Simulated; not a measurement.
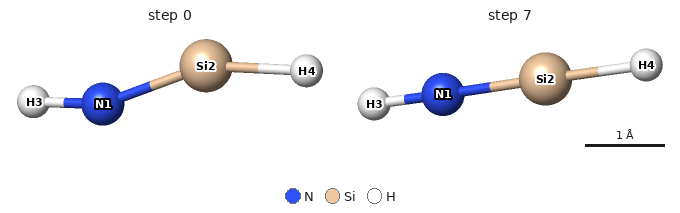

The structure of SiNH₂ (charge +1) before (left) and after (right) a relaxation, at one scale.

Style: ball-and-stick. Shown at a tilt.

All numbers below come from RKS PBE0-D4/def2-TZVP. Settings: force threshold 0.005 eV/Å; at most 200 steps.

### Describe what moved and what it gained.

Over 6 accepted moves (7 points after the start) the energy falls by 1.16 kcal/mol. The largest force component goes from 1.1 to 0.0011 eV/Å. The line search rejected the trial step at point 3 of the run, counted from 0. The atom that moves furthest after the best rigid fit is Si2 (0.17 Å). Largest moves by element: Si 0.17 Å, N 0.13 Å, H 0.08 Å. Some distances before and after: N1–Si2 1.540 → 1.498 Å, N1–H3 1.025 → 1.006 Å, Si2–H4 1.488 → 1.471 Å. Among the angles between lasting bonds that change: N1–Si2–H4 158.6° → 179.4°, Si2–N1–H3 159.3° → 179.3°. Cost: 6.5 s on 2 threads of Arm Neoverse V1, on a shared host.
